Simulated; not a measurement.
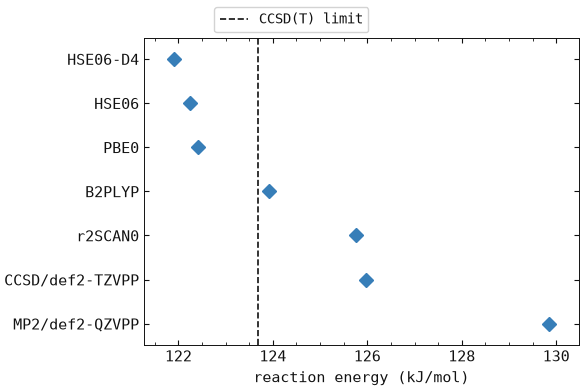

Electronic reaction energy of CH₄SSi (C[Si]S) [singlet] + C₃H₈S₂ (CCSSC) → C₃H₈Si (CC[Si]C) [singlet] + CH₄S₃ (CSSS) (SMILES in brackets) at several levels (functionals in def2-TZVPP unless a basis is named), isolated molecules at PBE0-D4 triple-zeta geometries, minima by their frequencies, no zero-point or thermal terms. The line is frozen-core CCSD(T) at the basis limit (MP2 extrapolated from triple and quadruple zeta, plus CCSD(T) less MP2 in a smaller set). B2PLYP holds a correlation term that converges slowly with the basis, so part of the distance to the limit is basis error. No dispersion term is added to HSE06, PBE0, B2PLYP and r2SCAN0. The distance of CCSD/def2-TZVPP and MP2/def2-QZVPP to the limit includes basis error.

What range do the values span, the line included?

From 121.9 kJ/mol (HSE06-D4) to 129.8 kJ/mol (MP2/def2-QZVPP).

What do zero-point energy and temperature add?

Zero-point change −6.0 kJ/mol; at 298.15 K and 1 bar the CCSD(T) limit plus thermal terms gives an enthalpy of reaction of 118.7 and a free energy of 116.9 kJ/mol (harmonic PBE0-D4 modes, ideal gas).

Note: one conformer of each flexible molecule.
